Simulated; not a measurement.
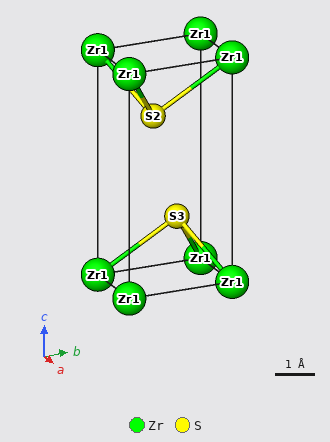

**Figure 1.** The starting structure (ball-and-stick view of the cell of the calculation, seen slightly off an axis; atoms are numbered from 1 in the order of the input). Near neighbours in the crystal (not all of them lie inside the picture): Zr has 6 S at 2.55 Å; S has 3 Zr at 2.55 Å.

## Run report: ZrS2, geometry relaxation

- system: ZrS2 (3 atoms in the cell)
- method: DFT, PBEsol, all-electron LAPW, no spin polarisation

Figures and captions count atoms from 1; the log counts them from 0 in places.

**The input**
```yaml
crystal:
  lattice:
    - [3.6285367602, 0.0, 0.0]
    - [-1.8142683801, 3.1424050129, 0.0]
    - [0.0, 0.0, 5.8860781343]
  atoms:
    - { symbol: Zr, position: [0.0, 0.0, 0.0] }
    - { symbol: S, position: [0.6666666667, 0.3333333333, 0.7532689069] }
    - { symbol: S, position: [0.3333333333, 0.6666666667, 0.2467310931] }
kpoints:
  mp_grid: { grid: [8, 8, 4] }
scf:
  occupations: { method: fermi_dirac, width: 0.02 }
hamiltonian:
  xc: pbesol
  pseudopotentials: { kind: all_electron, lapw: { basis_error: 0.0005 } }
output:
  forces: true
  stress: true
  eigenvalues: true
relax:
  f_tol: 0.005
  max_steps: 12
  cell: {}
accuracy: low
```

Run on 1 thread of Intel Xeon @ 2.50GHz (Skylake/Cascade Lake), 32 GiB of memory available, shared host.

Launch command:
```bash
dft run input.yaml --threads 1 --pin off --max-ram 3072MiB --backend cpu --events-out ev --progress --plain --runs-dir out
```

**Log**
```
The last accepted step is kept in [file] (removed where the run ends without a failure and the disk answers)
LAPW: plane waves up to 8.166 Å⁻¹, error target 5.0e-4 eV per atom; small_component_spin mean_spin; S in spheres of 1.126 Å, 14 of its electrons in bands, Dirac shells []; Zr in spheres of 1.347 Å, 30 of its electrons in bands, Dirac shells [] (how accurate: hamiltonian.pseudopotentials.lapw.basis_error, Limitations)
Engine: dft, x86_64-unknown-linux-gnu
Pseudopotentials: kind: all_electron
Pseudopotential: Zr, LAPW, valence charge 30, lapw/all_electron/scalar/gaussian/Zr, Koelling and Harmon's equation, gaussian nucleus
Pseudopotential: S, LAPW, valence charge 14, lapw/all_electron/scalar/gaussian/S, Koelling and Harmon's equation, gaussian nucleus
Functional definition: PBEsol
  exchange = pbesol_x
  correlation = pbesol_c
Crystal: 3 atoms, lattice volume = 67.115 Å³
Basis set: ecut = 254.0893615216841 eV, 615 PW (Γ), exchange–correlation at level 2
Bands: 35, of which v1, the nominal top of the filled ones, is band 29 counted from 1 (28 counted from 0)
Symmetry: 12 space group operations
Space group: P-3m1 (ITA 164), of the structure as read, at distance tolerance 4.1e-5 Å
k-points: 35 of 256
Non-local potential: Zr, projectors of the file, none
Non-local potential: S, projectors of the file, none
Initial density: superposition of atomic densities (chi_scale 0.1, normalization cell, long waves kept (reshape's long-wave potential 0.14 eV rms))
Initial wavefunctions: plane waves of lowest kinetic energy (no species holds an atomic orbital)
Functional: x = pbesol(κ = 0.804, μ = 0.12345679012345678), c = pbesol(β = 0.046)
iter 1 solved again at ethr=3.41e-3 eV; its pass at ethr=1.00e-1 eV (dr2=1.98e0 eV) is discarded
SCF iter   1: F=—  HF=-119568.431989 eV  |F-HF|=—  |Δ(HF+E_count)|=         —  Δρ=4.47e-2  dr2=1.98e0  ethr=3.41e-3  ⟨swp⟩=2.0  Hψ=8185  notcnv=0
preconditioner: auto → Resta (q_TF=auto, 2.663 Å⁻¹)  ε∞=4.6  [insulator: Δε(μ)=1.563 eV  Ē_g=9.572 eV  σ=0.020 eV  W_gap=1.00  n_scr=22 (ndim 8)  ℏωp=18.1 eV  f_vac=0.105  D(μ)=0.00/eV (n_scr^D=0)  ε∞_Penn≈4.6]
SCF iter   2: F=—  HF=-119567.776430 eV  |F-HF|=—  |Δ(HF+E_count)|=   6.56e-1  Δρ=1.81e-2  dr2=4.17e-1  ethr=3.41e-3  ⟨swp⟩=2.3  Hψ=3621  notcnv=0
SCF iter   3: F=—  HF=-119567.709345 eV  |F-HF|=—  |Δ(HF+E_count)|=   6.71e-2  Δρ=1.08e-2  dr2=1.17e-1  ethr=7.18e-4  ⟨swp⟩=3.0  Hψ=3639  notcnv=0
iter 4 solved again at ethr=9.95e-6 eV; its pass at ethr=2.02e-4 eV (dr2=5.77e-3 eV) is discarded
SCF iter   4: F=—  HF=-119567.692348 eV  |F-HF|=—  |Δ(HF+E_count)|=         —  Δρ=2.30e-3  dr2=5.72e-3  ethr=9.95e-6  ⟨swp⟩=2.0  Hψ=6153  notcnv=0
the basis was enlarged: its passes take 249.5 KiB over the memory plan, 1 of 1 planned eigensolver slots
SCF iter   5: F=—  HF=-119567.693997 eV  |F-HF|=—  |Δ(HF+E_count)|=   1.65e-3  Δρ=5.79e-4  dr2=2.69e-4  ethr=9.86e-6  ⟨swp⟩=2.9  Hψ=3720  notcnv=0
SCF iter   6: F=—  HF=-119567.694335 eV  |F-HF|=—  |Δ(HF+E_count)|=   3.38e-4  Δρ=1.44e-4  dr2=2.90e-5  ethr=4.63e-7  ⟨swp⟩=3.0  Hψ=3641  notcnv=0
SCF iter   7: F=—  HF=-119567.694368 eV  |F-HF|=—  |Δ(HF+E_count)|=   3.29e-5  Δρ=5.13e-5  dr2=3.17e-6  ethr=5.00e-8  ⟨swp⟩=3.0  Hψ=3695  notcnv=0
SCF iter   8: F=—  HF=-119567.694374 eV  |F-HF|=—  |Δ(HF+E_count)|=   6.02e-6  Δρ=1.53e-5  dr2=2.95e-7  ethr=5.47e-9  ⟨swp⟩=3.0  Hψ=3731  notcnv=0
SCF iter   9: F=-119567.694374 eV  HF=-119567.694374 eV  |F-HF|=1.16e-8  |Δ(HF+E_count)|=   2.66e-7  Δρ=4.63e-6  dr2=2.03e-8  ethr=5.09e-10  ⟨swp⟩=3.0  Hψ=3684  notcnv=0
SCF 1 converged in 9 iterations: F = -119567.694374 eV  dr2 = 2.03e-8
relax step   1: F+E_penalty+E_count = -119567.69437439 eV  Δ(F+E_penalty+E_count) = +0.000e0 eV  max|allowed force component| = 1.950e-3 eV/Å  Δτ_max = 0.0000 Å  P = +0.022 GPa  Ω = 67.115 Å³  (9 SCF iters, accepted)
Initial density: handed on by an earlier stage of this run
Initial wavefunctions: those handed on with the density
iter 1 solved again at ethr=3.47e-11 eV; its pass at ethr=1.00e-1 eV (dr2=2.01e-8 eV) is discarded
SCF iter   1: F=—  HF=-119567.694374 eV  |F-HF|=—  |Δ(HF+E_count)|=         —  Δρ=4.40e-6  dr2=2.03e-8  ethr=3.47e-11  ⟨swp⟩=5.9  Hψ=6104  notcnv=0
preconditioner: auto → Resta (q_TF=auto, 2.663 Å⁻¹)  ε∞=5.1  [insulator: Δε(μ)=0.783 eV  Ē_g=8.968 eV  σ=0.020 eV  W_gap=1.00  n_scr=22 (ndim 8)  ℏωp=18.1 eV  f_vac=0.149  D(μ)=0.00/eV (n_scr^D=0)  ε∞_Penn≈5.1]
SCF iter   2: F=-119567.694374 eV  HF=-119567.694374 eV  |F-HF|=1.31e-8  |Δ(HF+E_count)|=   2.88e-7  Δρ=3.24e-6  dr2=1.11e-8  ethr=3.47e-11  ⟨swp⟩=2.9  Hψ=3502  notcnv=0
SCF 2 converged in 2 iterations: F = -119567.694374 eV  dr2 = 1.11e-8
relax step   2: F+E_penalty+E_count = -119567.69437441 eV  Δ(F+E_penalty+E_count) = -2.491e-8 eV  max|allowed force component| = 1.905e-3 eV/Å  Δτ_max = 0.0000 Å  P = +0.021 GPa  Ω = 67.115 Å³  stress off target by 2.18e-2 GPa  SCF on the basis re-selected at this cell (its energy is not comparable with the rows above)  (2 SCF iters)
```

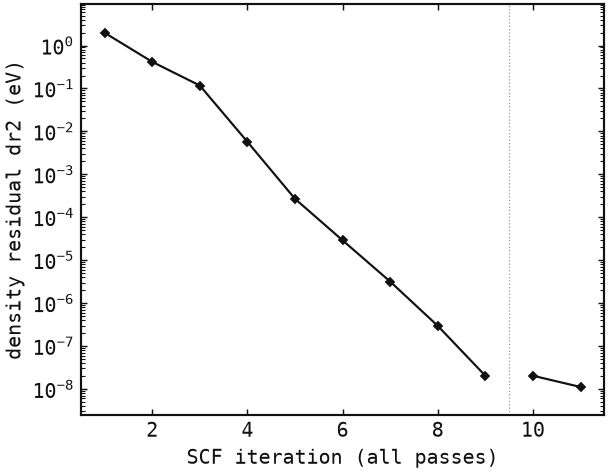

**Figure 2.** Convergence of the self-consistent field: density residual dr2 against the SCF iteration. The dotted lines part the SCF passes of the relaxation: geometry steps, rejected trials and re-solves on a re-selected basis. The passes take 9 and 2 iterations.

```
basis re-selected at this cell: Δ(F+E_penalty+E_count) = -2.491e-8 eV, ΔP = -0.000 GPa vs the last step (what re-selecting the basis moved, after the strain that the cell walked since its last selection, with what the two solves' SCF thresholds leave and, on support functions, any second-order correction that the steps lacked; it is no measure of the basis error at this ecutwfc). This SCF's stress stands 2.18e-2 GPa from its target on what of the cell is left free (relax.cell.stress_tol is 5.00e-2 GPa) and its largest allowed force component is 1.91e-3 eV/Å (relax.f_tol is 5.00e-3 eV/Å): within both
SCF converged after 2 iterations
Free energy (F): -119567.694374 eV
Harris-Foulkes:  -119567.694374 eV  (|F-HF|=1.31e-8)
Internal energy: -119567.694374 eV  (E = F + TS)
E sigma→0 (E₀):  -119567.694374 eV
Fermi energy:    8.698001 eV
--- Per-component energies (eV) ---
  E_band       = -6814.168207
  E_kinetic    = 122869.903941
  E_xc         = -4415.760110
  E_electrostatic = -238021.838205  (all electrons and nuclei)
  E_smearing   = -0.000000  (= −TS)
  E_closure    = 0.000000  (closes the sum)
  E_atoms      = -119546.411046  (free atoms, spherical and without spin; not in F)
  Σ components = -119567.694374   (vs F -119567.694374, Δ=0.00e0)
  Basis errors (estimates in eV, not in F): energy 2.7e-4 per atom: plane waves 2.6e-4 (1.5e-4 summed), levels above the bands 7.7e-120, relativity 3.4e-8, radial functions 1.4e-5, core shells 3.1e-10; eigenvalues (radial functions only) 2.7e-7; not estimated: angular momenta, meshes, grids; target (lapw.basis_error) 5.0e-4; muffin-tin radii S 1.126 Å, Zr 1.347 Å
--- Forces (eV/Å), atoms counted from 1 ---
  atom   1  Zr     0.00000000    -0.00000000     0.00000000
  atom   2  S      0.00000000    -0.00000000    -0.00190516
  atom   3  S      0.00000000     0.00000000     0.00190516
  max |Σ_I F_I| component: 5.18e-31 eV/Å
--- Stress (GPa, compression-positive) ---
        0.021809       0.000000       0.000000
        0.000000       0.021809       0.000000
        0.000000       0.000000       0.019892
  P = ⅓ Tr σ = 0.0212 GPa (0.212 kbar)
--- Band table (eV; the first three rows and the last of 35) ---
  k-point 0: bands = ["-390.0850", "-303.2141", "-303.2141", "-303.2114", "-195.7663", "-195.7663", "-160.6546", "-160.6546", "-160.6530", "-160.6340", "-160.6340", "-140.8186", "-140.8186", "-140.8153", "-140.8153", "-140.8153", "-140.8153", "-40.4974", "-18.6169", "-18.4473", "-18.4473", "-4.5051", "-2.9533", "3.7080", "5.4717", "5.4717", "8.2333", "8.2333", "8.2885", "9.8296", "9.8296", "10.5527", "13.2407", "13.2407", "13.9972"]
  k-point 1: bands = ["-390.0850", "-303.2141", "-303.2141", "-303.2114", "-195.7663", "-195.7663", "-160.6546", "-160.6546", "-160.6530", "-160.6340", "-160.6340", "-140.8186", "-140.8186", "-140.8153", "-140.8153", "-140.8153", "-140.8153", "-40.4974", "-18.6172", "-18.4472", "-18.4472", "-4.3884", "-3.1446", "4.1513", "5.4914", "5.4914", "7.3925", "8.1610", "8.1610", "9.8110", "9.8110", "10.8433", "13.4359", "13.4359", "14.1877"]
  k-point 2: bands = ["-390.0850", "-303.2141", "-303.2141", "-303.2114", "-195.7663", "-195.7663", "-160.6546", "-160.6546", "-160.6530", "-160.6340", "-160.6340", "-140.8186", "-140.8186", "-140.8153", "-140.8153", "-140.8153", "-140.8153", "-40.4974", "-18.6176", "-18.4472", "-18.4472", "-4.2280", "-3.3756", "4.8486", "5.5117", "5.5117", "6.3920", "8.0906", "8.0906", "9.7920", "9.7920", "10.9819", "13.6463", "13.6463", "14.4771"]
  k-point 34: bands = ["-390.0850", "-303.2141", "-303.2141", "-303.2114", "-195.7663", "-195.7663", "-160.6546", "-160.6546", "-160.6530", "-160.6340", "-160.6340", "-140.8186", "-140.8186", "-140.8153", "-140.8153", "-140.8153", "-140.8153", "-40.4724", "-18.6918", "-18.6089", "-18.5420", "-3.2553", "-3.0248", "4.3644", "4.7139", "5.5028", "6.0208", "6.3505", "6.7597", "10.3104", "11.2634", "11.3777", "13.4906", "14.4958", "15.7611"]
--- Relaxed structure (1 steps of the walk, 1 accepted, 1 SCFs on fresh bases) ---
  F+E_penalty+E_count = -119567.69437441 eV   max|allowed force component| = 1.905e-3 eV/Å   (the final SCF, on the basis selected at the relaxed cell)
  cell:  # Å, volume = 67.1150 Å³
    - [3.628536760200644, 0.0, 0.0]
    - [-1.814268380100322, 3.142405012899442, 0.0]
    - [0.0, 0.0, 5.8860781343]
  atoms:
    - { symbol: Zr, position: [0.0, 0.0, 0.0] }
    - { symbol: S, position: [0.6666666666666666, 0.3333333333333333, 0.7532689068999998] }
    - { symbol: S, position: [0.3333333333333333, 0.6666666666666666, 0.24673109309999994] }
```

**Trajectory as extended XYZ (Å, eV, eV/Å), 2 frames, from step=1 to step=2**
```
3
Lattice="3.6285 0.0000 0.0000 -1.8143 3.1424 0.0000 0.0000 0.0000 5.8861" Properties=species:S:1:pos:R:3:forces:R:3 step=1 energy=-119567.69437 pressure_GPa=0.02
Zr    0.0000    0.0000    0.0000    0.0000   0.0000   0.0000
S     1.8143    1.0475    4.4338    0.0000   0.0000  -0.0019
S     0.0000    2.0949    1.4523    0.0000   0.0000   0.0019
3
Lattice="3.6285 0.0000 0.0000 -1.8143 3.1424 0.0000 0.0000 0.0000 5.8861" Properties=species:S:1:pos:R:3:forces:R:3 step=2 energy=-119567.69437 pressure_GPa=0.02
Zr    0.0000    0.0000    0.0000    0.0000   0.0000   0.0000
S     1.8143    1.0475    4.4338    0.0000   0.0000  -0.0019
S     0.0000    2.0949    1.4523    0.0000   0.0000   0.0019
```

**Results in brief**

| quantity | value |
| --- | --- |
| outcome | converged |
| space group (tolerance 0.01 Å) | P-3m1 (164) |
| electrons in bands (core shells apart) | 58 |
| free energy | −119567.6944 eV |
| Fermi energy | 8.698 eV |
| gap on the k-point mesh | 0.78 eV |
| pressure | 0.02 GPa |
| final volume | 67.12 Å³ |
| largest force (length of the vector) at the end | 0.002 eV/Å |
| final cell | a = 3.629 Å, b = 3.629 Å, c = 5.886 Å, α = 90.00°, β = 90.00°, γ = 120.00° |
| wall time | 33 s |
| peak memory | 0.42 GiB |

**Remarks**

Settings chosen away from the usual ones: accuracy = "low". These settings are looser than, or depart from, a standard set-up, so the numbers are not reference values for this system. The input asks for low accuracy.
